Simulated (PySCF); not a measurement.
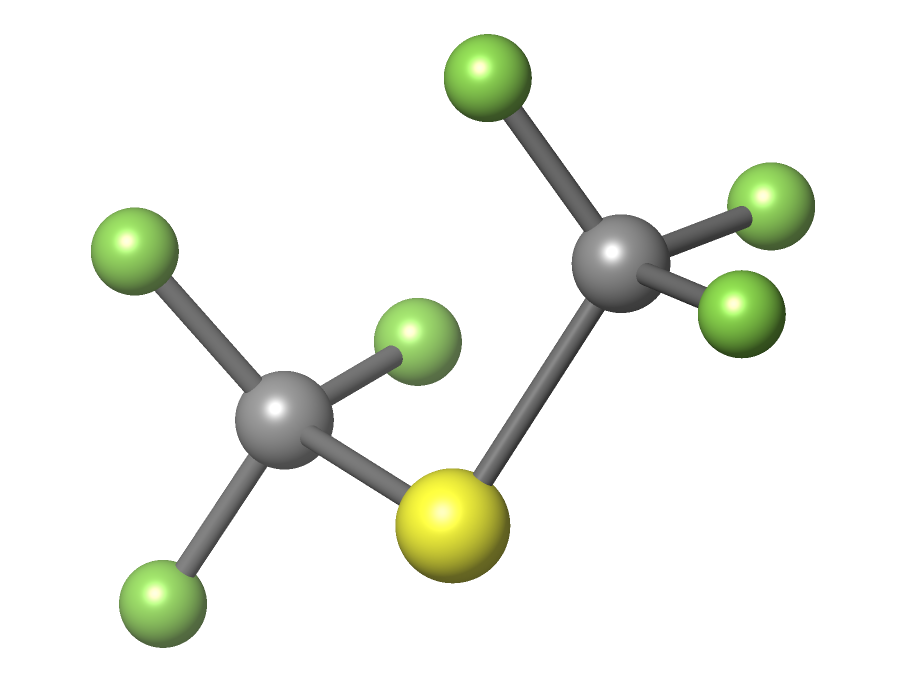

A ball-and-stick model of a molecule. Every bond is drawn as one stick, whatever its order. Colours: fluorine green, carbon grey, sulfur yellow.

**Give the formula.**

C₂F₆S, 9 atoms: 2 carbon, 6 fluorine and 1 sulfur.

**Give a SMILES string for it.**

FC(F)(F)SC(F)(F)F

More results for the same structure follow; atom numbers are the same in all pictures, views and colours differ. Computed geometry: PBE0-D3(BJ)/def2-TZVP optimisation. No frequency run is at hand to confirm it as a minimum.

Shape

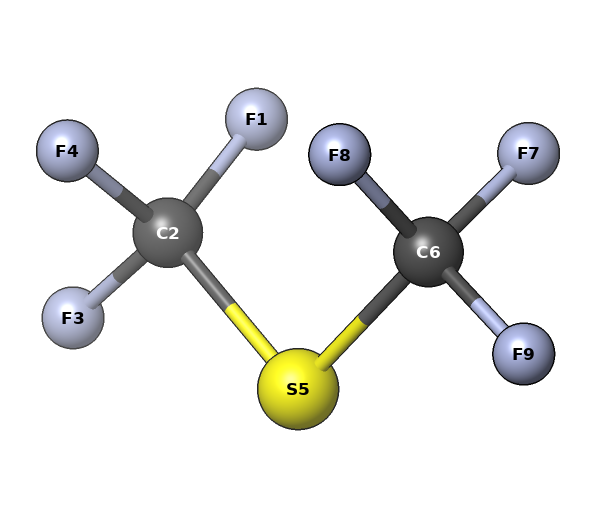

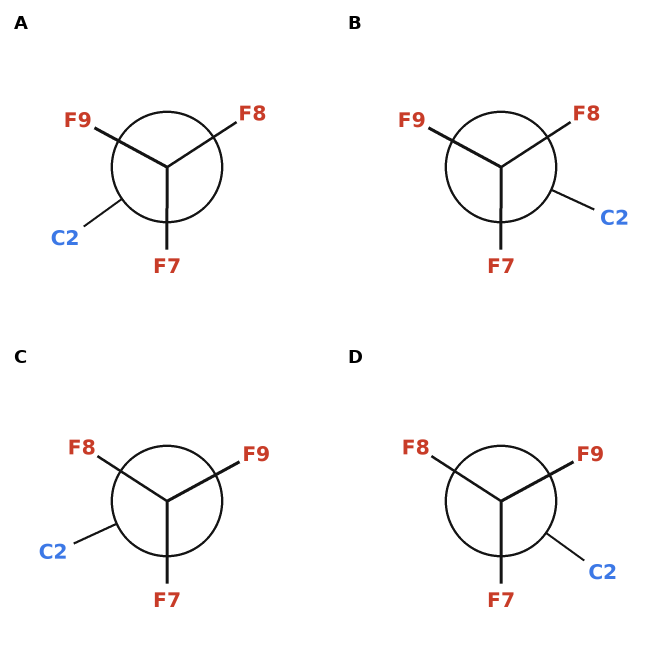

Depth is shown by fading: the farther an atom, the more it takes the colour of the background. Bonds that would overlap in a projection are set slightly apart. No frequency run is at hand to confirm it as a minimum.

**Which Newman projection shows the view along C6–S5, with C6 in front?**

B. The torsion angle F7–C6–S5–C2 is −65°, synclinal (gauche).

Electronic properties

No frequency run is at hand to confirm it as a minimum. Level of theory: PBE0/pcSseg-2, gas phase (PySCF 2.14.0).

**What is the dipole moment?**

0.65 D.

**Give the HOMO energy (Kohn–Sham orbital) at this level.**

−8.80 eV.

**What is the HOMO–LUMO gap?**

7.82 eV.

Charges

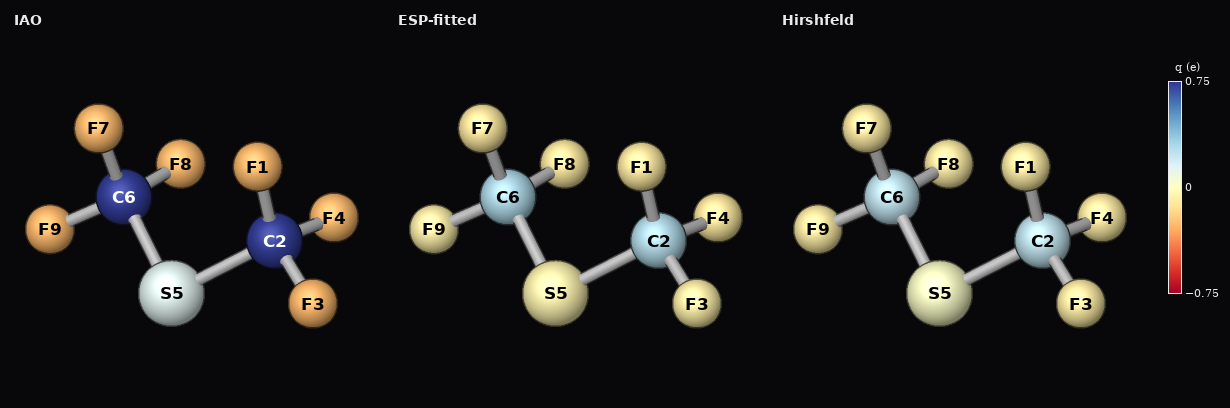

Atomic charges of one calculation by 3 schemes, on one colour scale. No frequency run is at hand to confirm it as a minimum. Computed with PBE0/pcSseg-2 (PySCF 2.14.0).

**Which scheme gives the most polar picture (largest mean size of the charges)?**

The IAO charges are the largest in size here, and the Hirshfeld charges the smallest.

**On which atom do the schemes disagree most?**

On C2 (from 0.24 to 0.73 e); C6 (from 0.24 to 0.73 e).

List the charges (e), one line for each set of equivalent atoms.

```tsv
atom	IAO	ESP-fitted	Hirshfeld
F1, F8	−0.26	−0.09	−0.08
C2, C6	0.73	0.27	0.24
F3, F9	−0.27	−0.06	−0.08
F4, F7	−0.26	−0.09	−0.08
S5	0.13	−0.04	0.02
```

Quadrupole coupling

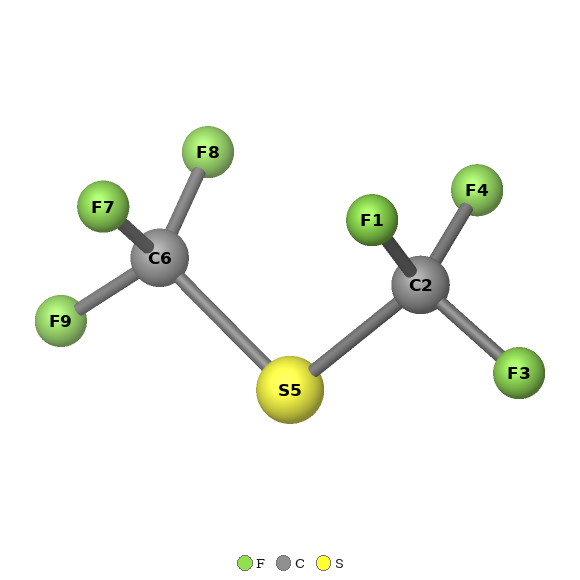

No frequency run is at hand to confirm it as a minimum. Electric field gradients from the ground-state density, PBE0/pcSseg-2 (PySCF 2.14.0), non-relativistic apart from any core potentials.

Give the largest field-gradient component, the quadrupole coupling constant and the asymmetry for 33S at S5 (Q = −67.81 mb).

| atom | V_zz (a.u.) | e²qQ/h (MHz) | η |
| --- | --- | --- | --- |
| S5 | −3.180 | 50.7 | 0.59 |

Wall-clock times with 9 atoms in the input: PBE0/pcSseg-2 NMR shielding, 1.7 min; PBE0-D3(BJ)/def2-TZVP geometry optimisation, 6.7 min. They ran on 2 threads of Intel Xeon at 2.5 GHz. The times give a sense of scale, and aren't a controlled comparison. The hosts were shared, so the times are rough.
